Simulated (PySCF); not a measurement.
**C₂HO₄ (SMILES O=C([O-])C(=O)O) (charge −1): density, localisation and related maps**

The calculation's input:

```
{"job": {"kind": "nmr", "xc": "PBE0", "basis": "pcSseg-1"}, "charge": -1, "multiplicity": 1}
O     -1.126032     1.494817    -0.407603
C     -1.081823     0.404739     0.178160
O     -1.908120    -0.211715     0.860628
C      0.294655    -0.365348     0.026840
O      0.526299    -1.510832     0.338232
O      1.285951     0.384914    -0.514793
H      2.040283    -0.224959    -0.528413
```

Run with:

```sh
OMP_NUM_THREADS=1 python probes_run.py task.json out
```

Geometry: PBE0-D3(BJ)/def2-SVP.

Theory: PBE0/pcSseg-1, SCF density, gas phase, non-relativistic in PySCF 2.14.0.

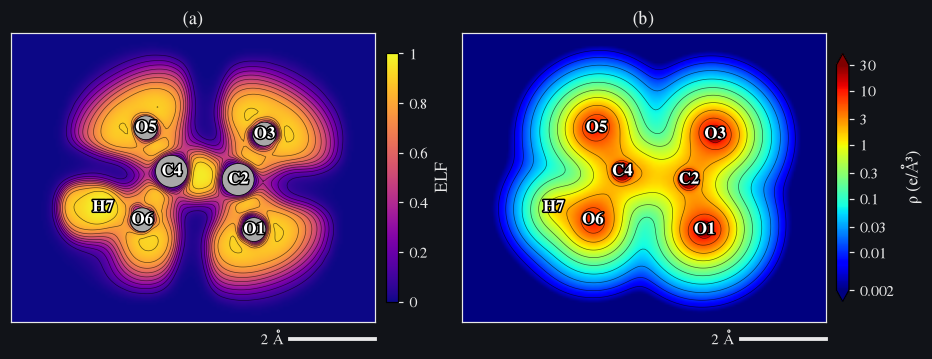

Figure 1. (a) electron localisation function; (b) electron density on the plane of atoms O1, C2 and O3. Grey discs cover the atomic cores in the ELF map.

Question: What do the fields say about this system?

Answer:
- Atoms in the plane: O, C and H.
- C–O (1.21 Å): the density is about 3.3 e/Å³ at the midpoint; the ELF peaks at about 0.85 between the atoms (a multiple bond).
- C–C (1.58 Å): ρ is about 1.5 e/Å³ halfway; the ELF peaks at about 0.95 between the atoms: a shared electron pair.
- O–H (0.97 Å): the density is about 3.7 e/Å³ at the midpoint; the ELF climbs to about 1 towards the hydrogen, as it does in any bond to H: a covalent bond by its length.
- C–O (1.36 Å): ρ is about 2.4 e/Å³ halfway, with its minimum of 2 e/Å³ about 0.5 Å from C; the ELF peaks at about 0.90 between the atoms, as expected for a shared but strongly polarised pair.
- The ELF also peaks beside O1, O6, O3 and O5, away from the bonds: lone-pair regions.

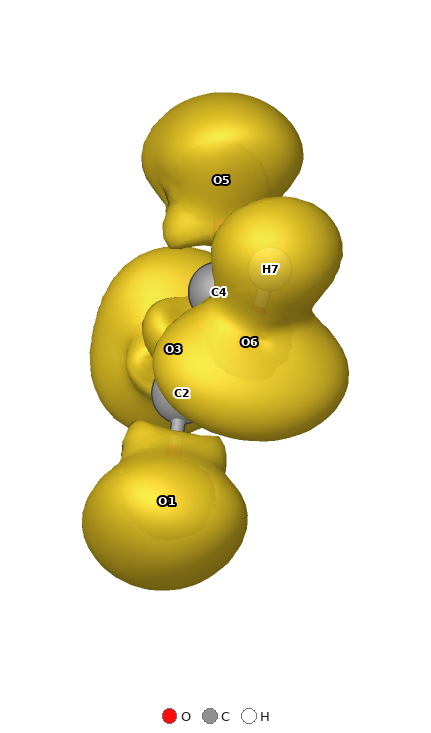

Figure 2. Isosurface of the ELF at 0.75 (yellow), seen at an oblique angle. Only the valence region is drawn (cores and ρ < 0.01 e/Å³ removed).

Question: What do the ELF domains correspond to?

Answer: At this value the surface marks out one region between bonded C–C atoms (shared pairs), three regions on O in which the atom's valence shell and bonds are merged and one joined region spread over several atoms (H, O), in which their bonds and any lone pairs are merged.

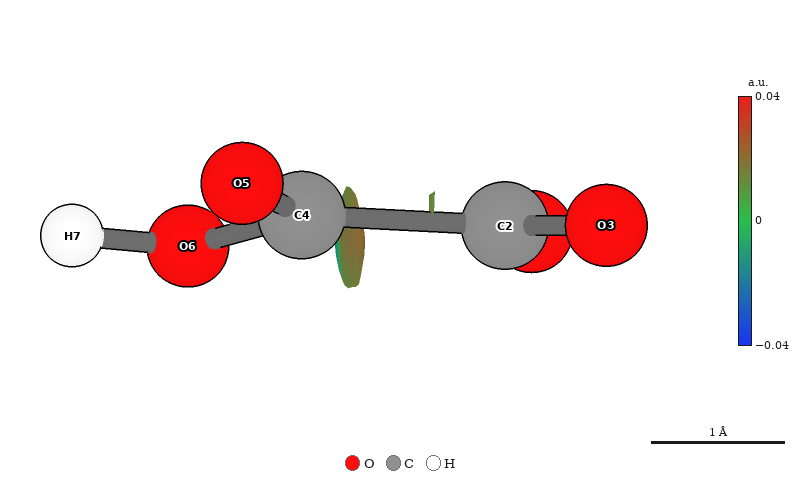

Figure 3. Non-covalent interaction (NCI) plot: the surface where the reduced density gradient is 0.5, for densities under 0.05 a.u., coloured by sign(λ₂)ρ; seen from one side.

Question: Identify the weak interactions.

Answer: Between O1 and C2 on one side and O6 and C4 on the other: a weak contact, attractive (blue-green) on one side and crowded (olive to red) on the other.

Timing: the PBE0/pcSseg-1 NMR shielding run behind this (7 atoms in its input) needed 7 s (wall time) on one thread of Arm Neoverse V2, with a peak memory of 0.51 GiB. The host was shared, so the time is rough.
